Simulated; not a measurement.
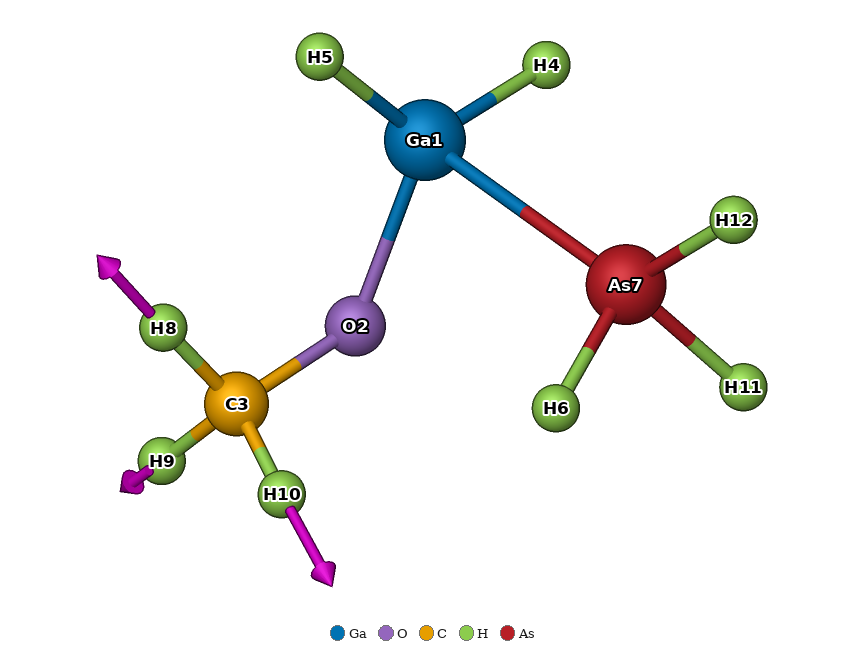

The arrows show one normal mode. Harmonic vibrations computed with RKS PBE0-D4/def2-TZVP at a stationary point of the same level.

Q: What kind of motion is it?

A: Mostly in-phase stretching of 2 C–H bonds.

Q: At what wavenumber does it lie?

A: 2966 cm⁻¹; it is mode 28 of 30 counted from the lowest.

Run time: a run of the PBE0-D4/def2-TZVP vibrational analysis behind this (12 atoms in its input) needed 2.6 min on 8 threads of Arm Neoverse V2. The host was shared with other jobs. The program was a development build.
